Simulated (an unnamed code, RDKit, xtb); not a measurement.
# Isomers of C7H10O, a sample narrowed down, part 2 of 2

Which of a sample of isomers of C7H10O is the most stable in the gas at 298.15 K, and what are its properties? The sample is small against all isomers, and the most stable one of this formula need not be in it.

xtb, the unnamed code and PySCF; isolated molecules. The steps go on from the part before.

**10. c553a at MP2/def2-TZVPP**

File input.yaml:

```yaml
crystal:
  periodic: [false, false, false]
  atoms:
    - symbol: C
      position_ang: [-1.224091, -1.333481, 2.358531]
    - symbol: C
      position_ang: [-0.469274, -1.380891, 1.050893]
    - symbol: C
      position_ang: [-0.427445, -0.085026, 0.257837]
    - symbol: C
      position_ang: [-1.643465, -0.027461, -0.665658]
    - symbol: C
      position_ang: [-3.020339, 0.355540, -0.209198]
    - symbol: C
      position_ang: [-2.779742, 1.788303, 0.154306]
    - symbol: C
      position_ang: [-2.268933, 1.246681, -1.142249]
    - symbol: O
      position_ang: [0.031827, -2.399494, 0.621819]
    - symbol: H
      position_ang: [-1.339141, -2.344518, 2.770593]
    - symbol: H
      position_ang: [-2.209309, -0.860191, 2.210727]
    - symbol: H
      position_ang: [-0.675719, -0.702314, 3.078580]
    - symbol: H
      position_ang: [0.486880, -0.083984, -0.355748]
    - symbol: H
      position_ang: [-0.410654, 0.788194, 0.928452]
    - symbol: H
      position_ang: [-1.628346, -0.835489, -1.411921]
    - symbol: H
      position_ang: [-3.967351, -0.156543, -0.383929]
    - symbol: H
      position_ang: [-3.646336, 2.457604, 0.092009]
    - symbol: H
      position_ang: [-2.082789, 2.047900, 0.964689]
    - symbol: H
      position_ang: [-2.534239, 1.539908, -2.158624]
basis:
  gaussian: {orbitals: def2-TZVPP}
correlation: {method: mp2, frozen_orbitals: {H: 0, C: 1, O: 1}}
```

Started as:

```sh
$ dft run input.yaml --threads 2 --pin off --max-ram 5220MiB --events-out events.jsonl --progress --plain --runs-dir runs
```

The log of the run:

```text
Warning: RAYON_NUM_THREADS=2 ignored (pool sized by the plan → 2); use --threads N
Functional definition: HF
  name "HF"
  exchange = exact_x
  correlation = 0
2312 factors; integrals over basis functions are off by at most 1.2e-3 eV
mean field evaluation 1: about -9402.7958 eV, gradient 5.0e1 eV
mean field evaluation 2: about -9403.2171 eV, gradient 5.0e1 eV
mean field evaluation 4: about -9409.6017 eV, gradient 7.1e0 eV
mean field evaluation 8: about -9409.7547 eV, gradient 5.7e-1 eV
mean field evaluation 16: about -9409.7570 eV, gradient 2.2e-6 eV
mean field -9409.75699850 eV, -345.8021915325 hartree, gradient 2.2e-6 eV, S^2 0.000000; 0 other end points of the search recorded, 0 dependent functions left out
8 core orbitals not correlated: weight in the atoms' cores, before any rotation towards them, 1.000 or more for the frozen orbitals, at most 0.000 for the correlated occupied ones
reference -9409.75699850 eV, -345.8021915325 hartree; 22, 22 occupied and 358, 358 virtual orbitals, 2312 factors
second order -37.84308859 eV of doubles, -0.00000000 eV of singles
Total energy: -9447.60008709 eV, -347.1928993870 hartree
```

It took 29 s on 2 threads of Intel Xeon Platinum 8259CL at 2.50GHz (Skylake/Cascade Lake), shared host; peak memory 1.7 GiB.

**11. c884a at CCSD(T)/def2-SVP**

File input.yaml:

```yaml
crystal:
  periodic: [false, false, false]
  atoms:
    - symbol: C
      position_ang: [-2.156746, 1.126791, -0.655669]
    - symbol: C
      position_ang: [-1.707256, -0.295455, -0.891538]
    - symbol: C
      position_ang: [-1.140094, -1.042776, 0.308797]
    - symbol: C
      position_ang: [0.363483, -1.270391, 0.216438]
    - symbol: C
      position_ang: [1.243692, -0.306659, -0.524286]
    - symbol: C
      position_ang: [2.388851, -1.227414, -0.799113]
    - symbol: C
      position_ang: [0.989034, -1.664545, -1.083940]
    - symbol: O
      position_ang: [-1.780982, -0.824986, -1.981280]
    - symbol: H
      position_ang: [-1.360454, 1.706818, -0.160550]
    - symbol: H
      position_ang: [-2.444940, 1.599101, -1.603815]
    - symbol: H
      position_ang: [-3.016950, 1.130314, 0.035829]
    - symbol: H
      position_ang: [-1.641319, -2.025028, 0.351865]
    - symbol: H
      position_ang: [-1.367666, -0.507122, 1.245103]
    - symbol: H
      position_ang: [0.778526, -1.724531, 1.134149]
    - symbol: H
      position_ang: [1.009778, 0.663256, -0.965170]
    - symbol: H
      position_ang: [3.014980, -0.991577, -1.667390]
    - symbol: H
      position_ang: [2.934307, -1.672676, 0.049103]
    - symbol: H
      position_ang: [0.499789, -1.927520, -2.021170]
basis:
  gaussian:
    orbitals: def2-SVP
correlation:
  method: ccsd_t
  frozen_orbitals: {H: 0, C: 1, O: 1}
```

Started as:

```sh
$ dft run input.yaml --threads 2 --pin off --max-ram 5220MiB --events-out events.jsonl --progress --plain --runs-dir runs
```

The log of the run, shortened:

```text
Warning: RAYON_NUM_THREADS=2 ignored (pool sized by the plan → 2); use --threads N
[... 2 set-up lines as earlier in the session ...]
[...]
1672 factors; integrals over basis functions are off by at most 1.2e-3 eV
[...]
mean field -9399.28392084 eV, -345.4173130272 hartree, gradient 1.9e-6 eV, S^2 0.000000; 0 other end points of the search recorded, 0 dependent functions left out
8 core orbitals not correlated: weight in the atoms' cores, before any rotation towards them, 1.000 or more for the frozen orbitals, at most 0.000 for the correlated occupied ones
reference -9399.28392084 eV, -345.4173130272 hartree; 22, 22 occupied and 132, 132 virtual orbitals, 1672 factors
second order -31.00495811 eV of doubles, -0.00000000 eV of singles
cycle   1  -31.74375554 eV  change   -7.4e-1 eV  update   1.3e-1
[...]
cycle   9  -32.77133449 eV  change   -3.3e-5 eV  update   3.0e-5
perturbative correction -1.17545192 eV, -0.0431970614 hartree
Total energy: -9433.23070725 eV, -346.6648344181 hartree
```

It took 1.7 min on 2 threads of Intel Xeon Platinum 8259CL at 2.50GHz (Skylake/Cascade Lake), shared host; peak memory 1.9 GiB.

**12. Free energies and the winner**

Energies in kcal/mol from c553a; G adds the thermal terms to the CCSD(T)/def2-SVP + MP2/def2-TZVPP - MP2/def2-SVP energy. The columns left of the relaxed level are at the tight-binding geometries.

```tsv
label	SMILES	spin	GFN2-xTB	HF/STO-3G	r2SCAN-D4/def2-SVP	r2SCAN-D4/def2-SVP, relaxed	HF/def2-SVP	MP2/def2-SVP	CCSD(T)/def2-SVP + MP2/def2-TZVPP - MP2/def2-SVP	G	share at equilibrium	T1
c553a	CC(=O)C[C@H]1[C@H]2C[C@@H]12	singlet	0.0	0.0	0.0	0.0	0.0	0.0	0.0	0.0	69.2 %	0.011
c884a	CC(=O)C[C@@H]1[C@H]2C[C@@H]12	singlet	0.0	-0.2	0.4	0.2	0.5	0.3	0.7	0.5	30.8 %	0.012
c307b	C=C(O)C[C@@H]1[C@H]2C[C@@H]12	singlet	9.3	18.6	12.6	12.1	14.1	13.6	11.3	11.5	< 0.1 %	0.010
c509a	C=C(O)C[C@H]1[C@H]2C[C@@H]12	singlet	10.8	19.9	13.8	13.2	14.6	14.9	12.1	12.3	< 0.1 %	0.010
```

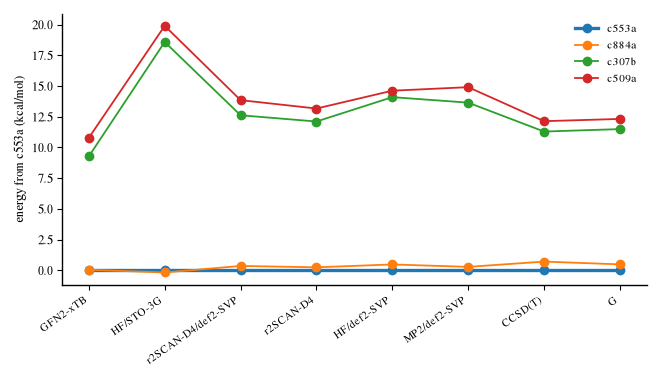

The finalists at each level, measured from c553a.

Lowest found: c553a, `CC(=O)C[C@H]1[C@H]2C[C@@H]12`, a singlet. Some bond lengths: C1–C2 1.511 Å, C2–C3 1.520 Å, C3–C4 1.528 Å, C4–C5 1.500 Å, C5–C6 1.498 Å, C4–C7 1.497 Å, C5–C7 1.493 Å, C6–C7 1.495 Å, C2–O8 1.214 Å, C1–H9 1.098 Å, C1–H10 1.103 Å, C1–H11 1.103 Å, C3–H12 1.101 Å, C3–H13 1.101 Å, C4–H14 1.100 Å, C5–H15 1.091 Å. Some angles: C1–C2–C3 116.0°, C1–C2–O8 122.6°, C3–C2–O8 121.3°, C2–C3–C4 109.0°, C3–C4–C5 123.8°, C3–C4–C7 123.8°, C5–C4–C7 59.7°, C4–C5–C6 99.8°, C4–C5–C7 60.0°, C6–C5–C7 60.0°.

```xyz
18

C    -1.2241   -1.3335    2.3585
C    -0.4693   -1.3809    1.0509
C    -0.4274   -0.0850    0.2578
C    -1.6435   -0.0275   -0.6657
C    -3.0203    0.3555   -0.2092
C    -2.7797    1.7883    0.1543
C    -2.2689    1.2467   -1.1422
O     0.0318   -2.3995    0.6218
H    -1.3391   -2.3445    2.7706
H    -2.2093   -0.8602    2.2107
H    -0.6757   -0.7023    3.0786
H     0.4869   -0.0840   -0.3557
H    -0.4107    0.7882    0.9285
H    -1.6283   -0.8355   -1.4119
H    -3.9674   -0.1565   -0.3839
H    -3.6463    2.4576    0.0920
H    -2.0828    2.0479    0.9647
H    -2.5342    1.5399   -2.1586
```

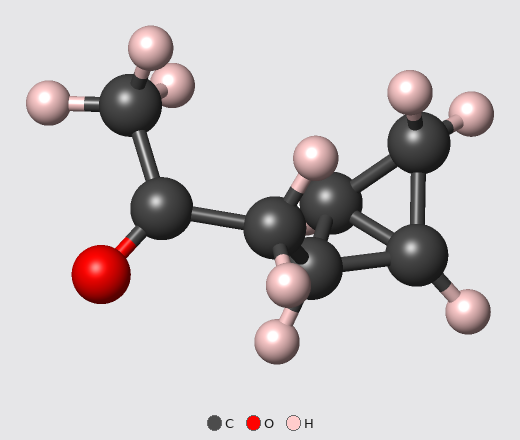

The lowest structure found, seen from a chosen angle (carbon dark grey, oxygen red, hydrogen pink).

**13. Summary of results**

The summary covers parts 1 to 2.

```
                                 quantity                                                                                                               value
                   lowest structure found                                                                               CC(=O)C[C@H]1[C@H]2C[C@@H]12, singlet
                            next finalist                                                    CC(=O)C[C@@H]1[C@H]2C[C@@H]12, singlet, 0.5 kcal/mol higher in G
share at equilibrium, among the finalists                                                                                                              69.2 %
                                   funnel  7 starts, 7 minima at GFN2-xTB from these starts (8 with those found later), 7 screening runs, 4 relaxed, 4 ranked
```

`CC(=O)C[C@H]1[C@H]2C[C@@H]12` comes out lowest. The next finalist is drawn with the same bonds. At 0.5 kcal/mol the two aren't resolved. GFN2-xTB, HF/STO-3G, r2SCAN-D4/def2-SVP, r2SCAN-D4/def2-SVP, relaxed, HF/def2-SVP and MP2/def2-SVP already put its bonding pattern lowest among the structures in one piece. One minimum inside the window was never screened. Lowest found is not proven lowest: the search is finite, and each finalist counts with one conformer. Only 4 drawn patterns were tried, so whole families of isomers are missing, and the result ranks this sample alone.
